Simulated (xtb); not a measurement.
CH5AlO: frequency calculation

- system: CH5AlO
- method: GFN1-xTB (xtb 6.7.1)

The geometry was optimised with GFN1-xTB.

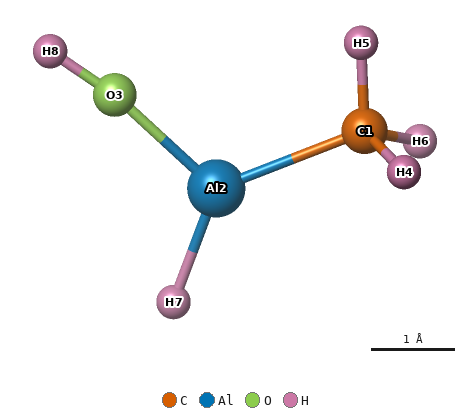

Fig. 1: The structure (ball-and-stick view, seen at a tilt; atoms are numbered from 1 in the order of the input). Sticks mark near contacts. Bond lengths as drawn: Al–C 1.97 Å, Al–H 1.54 Å, Al–O 1.69 Å, C–H 1.10 Å and H–O 0.95 Å.

## The input (geom.xyz)
```
8
start
C     -0.76673     0.96625    -0.06856
Al     0.68337    -0.31588    -0.40919
O      0.71552    -1.62164     0.66688
H     -0.38434     1.95378     0.21279
H     -1.40365     0.61428     0.75043
H     -1.40719     1.11833    -0.94403
H      1.80467    -0.37091    -1.46024
H      0.85055    -2.40131     1.19602
```

## File detailed.inp
```
$hess
   sccacc=3
$end
```

Hardware: 1 thread of AMD EPYC (Zen 3), 189 GiB of memory available, shared host.

Run as:
```bash
xtb geom.xyz --gfn1 --input detailed.inp --hess -c 0 | tee xtb.out
```

## The program's output
```
* xtb version 6.7.1
   ID    Z sym.   atoms
    1    6 C      1
    2   13 Al     2
    3    8 O      3
    4    1 H      4-8

           -------------------------------------------------
          |                Calculation Setup                |
           -------------------------------------------------

          program call               : xtb geom.xyz --gfn1 --input detailed.inp --hess -c 0
          coordinate file            : geom.xyz
          omp threads                :                     1

########################################################################
[WARNING] Please study the warnings concerning your input carefully
-1- prog_main_parseArguments: The use of '--gfn1' is discouraged, please use '--gfn 1' next time
########################################################################

           -------------------------------------------------
          |                 G F N 1 - x T B                 |
           -------------------------------------------------

      * Hamiltonian:
        H0-scaling (s, p, d)           1.850000    2.250000    2.000000
        zeta-weighting                 0.000000
      * Dispersion:
        s8                             2.400000
        a1                             0.630000
        a2                             5.000000
        s9                             0.000000
      * Repulsion:
        kExp                           1.500000
        rExp                           1.000000
      * Coulomb:
        alpha                          2.000000
        third order                    atomic
        anisotropic                    false
      * Halogen bond correction:
        rad-scale                      1.300000
        damping                        0.440000

          ...................................................
          :                      SETUP                      :
          :.................................................:
          :  # basis functions                  28          :
          :  # atomic orbitals                  27          :
          :  # shells                           17          :
          :  # electrons                        18          :
          :  # halogen bonds                     0          :
          :  max. iterations                   250          :
          :  Hamiltonian                  GFN1-xTB          :
          :  restarted?                      false          :
          :  GBSA solvation                  false          :
          :  PC potential                    false          :
          :  electronic temp.          300.0000000     K    :
          :  accuracy                    1.0000000          :
          :  -> integral cutoff          0.2500000E+02      :
          :  -> integral neglect         0.1000000E-07      :
          :  -> SCF convergence          0.1000000E-05 Eh   :
          :  -> wf. convergence          0.2000000E-04 e    :
          :  Broyden damping             0.4000000          :
          :  net charge                          0          :
          :  unpaired electrons                  0          :
          ...................................................

 iter      E             dE          RMSdq      gap      omega  full diag
   1    -10.9263301 -0.109263E+02  0.663E+00    5.69       0.0  T
   2    -10.9340759 -0.774576E-02  0.404E+00    5.71       1.0  T
   3    -10.9342154 -0.139567E-03  0.271E-01    5.62       1.0  T
   4    -10.9344826 -0.267131E-03  0.959E-02    5.67       1.0  T
   5    -10.9344951 -0.125693E-04  0.232E-02    5.66       1.5  T
   6    -10.9344959 -0.762423E-06  0.279E-03    5.66      12.7  T
   7    -10.9344959 -0.212281E-07  0.254E-04    5.66     139.2  T
   8    -10.9344959 -0.179107E-09  0.844E-05    5.66     418.9  T
   9    -10.9344959 -0.212470E-10  0.118E-05    5.66    3002.8  T

   *** convergence criteria satisfied after 9 iterations ***

         #    Occupation            Energy/Eh            Energy/eV
      -------------------------------------------------------------
         1        2.0000           -0.7356026             -20.0168
       ...           ...                  ...                  ...
         3        2.0000           -0.5831991             -15.8697
         4        2.0000           -0.5123802             -13.9426
         5        2.0000           -0.5078405             -13.8190
         6        2.0000           -0.4944819             -13.4555
         7        2.0000           -0.4927949             -13.4096
         8        2.0000           -0.4818219             -13.1110
         9        2.0000           -0.4166865             -11.3386 (HOMO)
        10                         -0.2085295              -5.6744 (LUMO)
        11                         -0.1163873              -3.1671
        12                         -0.1103310              -3.0023
        13                         -0.0983695              -2.6768
        14                         -0.0799213              -2.1748
       ...                                ...                  ...
        27                          1.1148953              30.3378
      -------------------------------------------------------------
                  HL-Gap            0.2081570 Eh            5.6642 eV
             Fermi-level           -0.3126080 Eh           -8.5065 eV

 SCC (total)                   0 d,  0 h,  0 min,  0.014 sec
 SCC setup                      ...        0 min,  0.000 sec (  1.760%)
 Dispersion                     ...        0 min,  0.000 sec (  0.486%)
 classical contributions        ...        0 min,  0.000 sec (  0.226%)
 integral evaluation            ...        0 min,  0.003 sec ( 24.544%)
 iterations                     ...        0 min,  0.004 sec ( 25.482%)
 molecular gradient             ...        0 min,  0.006 sec ( 45.089%)
 printout                       ...        0 min,  0.000 sec (  2.041%)

         :::::::::::::::::::::::::::::::::::::::::::::::::::::
         ::                     SUMMARY                     ::
         :::::::::::::::::::::::::::::::::::::::::::::::::::::
         :: total energy             -10.844663309052 Eh    ::
         :: gradient norm              0.000048799953 Eh/a0 ::
         :: HOMO-LUMO gap              5.664239960030 eV    ::
         ::.................................................::
         :: SCC energy               -10.934495924170 Eh    ::
         :: -> electrostatic           0.053286474411 Eh    ::
         :: repulsion energy           0.091404582566 Eh    ::
         :: dispersion energy         -0.001571967447 Eh    ::
         :: halogen bond corr.         0.000000000000 Eh    ::
         :: add. restraining           0.000000000000 Eh    ::
         :: total charge               0.000000000000 e     ::
         :::::::::::::::::::::::::::::::::::::::::::::::::::::

           -------------------------------------------------
          |                Numerical Hessian                |
           -------------------------------------------------
step length          :   0.00500
SCC accuracy         :   3.00000
Hessian scale factor :   1.00000
frozen atoms in %    :   0.00000    0
RMS gradient         :   0.00005
estimated CPU  time      0.01 min

writing file <hessian>.

 projected vibrational frequencies (cm⁻¹)
eigval :       -0.00    -0.00    -0.00     0.00     0.00     0.00
eigval :      -39.98   164.64   215.79   335.20   432.77   554.53
eigval :      609.03   610.69   685.28   742.15  1229.48  1430.76
eigval :     1444.07  1700.01  2947.60  2982.24  2985.79  3770.99
           -------------------------------------------------
          |                Property Printout                |
           -------------------------------------------------

    * Orbital Energies and Occupations

         #    Occupation            Energy/Eh            Energy/eV
      -------------------------------------------------------------
         1        2.0000           -0.7356026             -20.0168
         2        2.0000           -0.6125018             -16.6670
         3        2.0000           -0.5831991             -15.8697
         4        2.0000           -0.5123802             -13.9426
         5        2.0000           -0.5078404             -13.8190
         6        2.0000           -0.4944818             -13.4555
         7        2.0000           -0.4927949             -13.4096
         8        2.0000           -0.4818218             -13.1110
         9        2.0000           -0.4166864             -11.3386 (HOMO)
        10                         -0.2085294              -5.6744 (LUMO)
        11                         -0.1163872              -3.1671
        12                         -0.1103310              -3.0023
        13                         -0.0983696              -2.6768
        14                         -0.0799213              -2.1748
        15                         -0.0785286              -2.1369
        16                         -0.0409738              -1.1150
        17                          0.0011798               0.0321
        18                          0.0047400               0.1290
        19                          0.0920751               2.5055
        20                          0.1250149               3.4018
       ...                                ...                  ...
        27                          1.1148953              30.3378
      -------------------------------------------------------------
                  HL-Gap            0.2081570 Eh            5.6642 eV
             Fermi-level           -0.3126079 Eh           -8.5065 eV

  Mulliken/CM5 charges         n(s)   n(p)   n(d)
     1C    -0.19403 -0.30557   1.020  3.174  0.000
     2Al    0.44156  0.31699   1.169  1.043  0.346
     3O    -0.62478 -0.81117   1.617  5.008  0.000
     4H     0.04369  0.09716   0.956  0.000  0.000
     5H     0.05296  0.10751   0.947  0.000  0.000
     6H     0.04270  0.09609   0.957  0.000  0.000
     7H    -0.11063 -0.02551   1.111  0.000  0.000
     8H     0.34853  0.52450   0.651  0.000  0.000

Wiberg/Mayer (AO) data.
largest (>0.10) Wiberg bond orders for each atom

 ---------------------------------------------------------------------------
     #   Z sym  total        # sym  WBO       # sym  WBO       # sym  WBO
 ---------------------------------------------------------------------------
     1   6 C    3.945 --     2 Al   0.977     6 H    0.942     4 H    0.940
                             5 H    0.938     7 H    0.118
     2  13 Al   3.186 --     3 O    1.201     1 C    0.977     7 H    0.849
     3   8 O    2.093 --     2 Al   1.201     8 H    0.852
     4   1 H    0.998 --     1 C    0.940
     5   1 H    0.998 --     1 C    0.938
     6   1 H    0.998 --     1 C    0.942
     7   1 H    0.992 --     2 Al   0.849     1 C    0.118
     8   1 H    0.876 --     3 O    0.852
 ---------------------------------------------------------------------------

Topologies differ in total number of bonds
Writing topology from bond orders to xtbtopo.mol

 dipole moment from electron density (au)
     X       Y       Z
  -0.1967   0.1029   0.1089  total (Debye):    0.628

           -------------------------------------------------
          |               Frequency Printout                |
           -------------------------------------------------
 projected vibrational frequencies (cm⁻¹)
eigval :       -0.00    -0.00    -0.00     0.00     0.00     0.00
eigval :      -39.98   164.64   215.79   335.20   432.77   554.53
eigval :      609.03   610.69   685.28   742.15  1229.48  1430.76
eigval :     1444.07  1700.01  2947.60  2982.24  2985.79  3770.99
 reduced masses (amu)
   1: 14.46   2: 18.28   3: 18.87   4: 16.11   5: 10.17   6: 14.61   7:  2.73   8: 12.34
   9:  4.89  10:  4.71  11:  2.53  12:  7.79  13:  4.59  14: 10.07  15:  3.89  16: 18.63
  17:  3.09  18:  1.64  19:  1.62  20:  1.90  21:  1.30  22:  1.97  23:  1.98  24:  1.93
 IR intensities (km·mol⁻¹)
   1:  0.04   2:  0.13   3:  0.05   4:  0.02   5:  0.35   6:  0.07   7:  0.22   8:151.81
   9: 94.15  10:163.38  11:216.33  12:  7.50  13:172.52  14:154.41  15:284.05  16:150.35
Molecule has no symmetry elements
It seems to be the C1 point group
  17:  9.03  18:  2.95  19:  4.58  20:715.09  21: 17.84  22: 27.39  23: 26.81  24: 44.52
 Raman intensities (Ä⁴*amu⁻¹)
   1:  0.00   2:  0.00   3:  0.00   4:  0.00   5:  0.00   6:  0.00   7:  0.00   8:  0.00
   9:  0.00  10:  0.00  11:  0.00  12:  0.00  13:  0.00  14:  0.00  15:  0.00  16:  0.00
  17:  0.00  18:  0.00  19:  0.00  20:  0.00  21:  0.00  22:  0.00  23:  0.00  24:  0.00
 output can be read by thermo (or use thermo option).
 writing <g98.out> molden fake output.
 recommended (thermochemical) frequency scaling factor: 1.0
           -------------------------------------------------
          |             Thermodynamic Functions             |
           -------------------------------------------------

c1  symmetry found (for desy threshold:  0.10E+00) used in thermo

          ...................................................
          :                      SETUP                      :
          :.................................................:
          :  # frequencies                          17      :
          :  # imaginary freq.                       1      :
          :  linear?                             false      :
          :  only rotor calc.                    false      :
          :  symmetry                               c1      :
          :  rotational number                       1      :
          :  scaling factor                  1.0000000      :
          :  rotor cutoff                   50.0000000 cm⁻¹ :
          :  imag. cutoff                  -20.0000000 cm⁻¹ :
          :.................................................:

    mode    ω/cm⁻¹     T·S(HO)/kcal·mol⁻¹    T·S(FR)/kcal·mol⁻¹   T·S(vib)
   ------------------------------------------------------------------------
       1    164.64    -0.74412 ( 99.16%)    -0.70308 (  0.84%)    -0.74378
       2    215.79    -0.59456 ( 99.71%)    -0.62304 (  0.29%)    -0.59464
   ------------------------------------------------------------------------

   temp. (K)  partition function   enthalpy   heat capacity  entropy
                                   cal/mol     cal/K/mol   cal/K/mol   J/K/mol
 298.15  VIB   5.15                 1601.937     11.867      8.631
         ROT  0.339E+05              888.752      2.981     23.711
         INT  0.175E+06             2490.689     14.848     32.342
         TR   0.450E+27             1481.254      4.968     38.180
         TOT                        3971.9430    19.8161    70.5216   295.0622

       T/K    H(0)-H(T)+PV         H(T)/Eh          T*S/Eh         G(T)/Eh
   ------------------------------------------------------------------------
    298.15    0.632969E-02    0.583654E-01    0.335071E-01    0.248583E-01
   ------------------------------------------------------------------------

         :::::::::::::::::::::::::::::::::::::::::::::::::::::
         ::                  THERMODYNAMIC                  ::
         :::::::::::::::::::::::::::::::::::::::::::::::::::::
         :: total free energy         -10.819805007053 Eh   ::
         ::.................................................::
         :: total energy              -10.844663309052 Eh   ::
         :: zero point energy           0.052035675150 Eh   ::
         :: G(RRHO) w/o ZPVE           -0.027177373151 Eh   ::
         :: G(RRHO) contrib.            0.024858301999 Eh   ::
         :::::::::::::::::::::::::::::::::::::::::::::::::::::
imag cut-off (cm-1) :    5.00
 found            1  significant imaginary frequency
 writing imag mode distorted coords to xtbhess.xyz
 for further optimization.

           -------------------------------------------------
          | TOTAL ENERGY              -10.844663309052 Eh   |
          | TOTAL ENTHALPY            -10.786297939895 Eh   |
          | TOTAL FREE ENERGY         -10.819805007053 Eh   |
          | GRADIENT NORM               0.000048801331 Eh/α |
          | HOMO-LUMO GAP               5.664239803190 eV   |
           -------------------------------------------------

------------------------------------------------------------------------
------------------------------------------------------------------------
 total:
 *  cpu-time:     0 d,  0 h,  0 min,  0.547 sec
 * ratio c/w:     0.987 speedup
 SCF:
 *  cpu-time:     0 d,  0 h,  0 min,  0.014 sec
 * ratio c/w:     0.960 speedup
 analytical hessian:
 *  cpu-time:     0 d,  0 h,  0 min,  0.517 sec
 * ratio c/w:     0.989 speedup
```

## File vibspectrum
```
$vibrational spectrum
#  mode     symmetry     wave number   IR intensity    selection rules
#                         cm**(-1)      (km*mol⁻¹)        IR
     1                      -0.00         0.00000          -
     2                      -0.00         0.00000          -
     3                      -0.00         0.00000          -
     4                       0.00         0.00000          -
     5                       0.00         0.00000          -
     6                       0.00         0.00000          -
     7        a            -39.98         0.21821         YES
     8        a            164.64       151.81388         YES
     9        a            215.79        94.14907         YES
    10        a            335.20       163.38130         YES
    11        a            432.77       216.33492         YES
    12        a            554.53         7.50252         YES
    13        a            609.03       172.51784         YES
    14        a            610.69       154.40723         YES
    15        a            685.28       284.05163         YES
    16        a            742.15       150.34961         YES
    17        a           1229.48         9.02646         YES
    18        a           1430.76         2.94751         YES
    19        a           1444.07         4.57562         YES
    20        a           1700.01       715.09099         YES
    21        a           2947.60        17.83570         YES
    22        a           2982.24        27.38790         YES
    23        a           2985.79        26.80956         YES
    24        a           3770.99        44.51632         YES
$end
```

## Standard error
```
normal termination of xtb
```

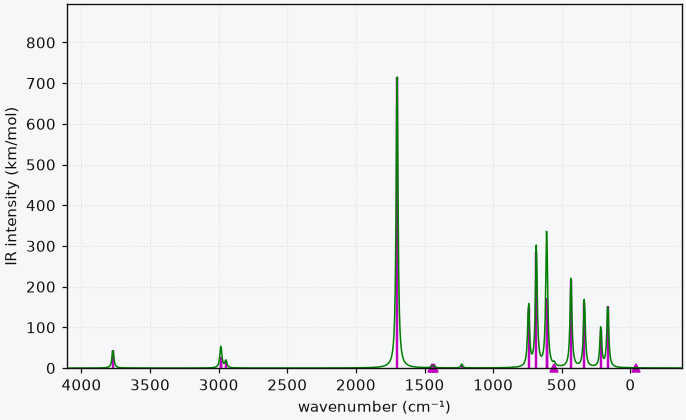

Fig. 2: Harmonic infrared spectrum, unscaled: sticks (degenerate modes added up, dark ones marked on the axis) with a Lorentzian envelope of 16 cm⁻¹ full width, scaled to the tallest stick; imaginary modes are drawn at negative wavenumbers. 18 modes from 40i to 3771 cm⁻¹, 1 imaginary beyond 8i (40i cm⁻¹): not a clean minimum; so soft a mode can be a shallow saddle, an incomplete relaxation or noise of the force constants. The strongest line is at 1700 cm⁻¹ (715 km/mol).

## Results in brief

| quantity | value |
| --- | --- |
| outcome | converged |
| electrons treated | 18 |
| total energy | −10.844663 hartree |
| dispersion energy | −0.001572 hartree |
| basis functions | 28 |
| HOMO | −11.34 eV |
| LUMO | −5.67 eV |
| zero-point energy | 0.052036 hartree |
| dipole moment | 0.63 D |
| wavenumbers, lowest and highest | 40i and 3771 cm⁻¹ |
| wall time | 0.61 s |
| peak memory | 0.071 GiB |

Settings chosen away from the usual ones: method = gfn1-xtb; task = frequencies; x = {"hess_scc_accuracy": 3}; geo = {"prev": "A"}. These settings are looser than, or depart from, a standard set-up, so the numbers are not reference values for this system.
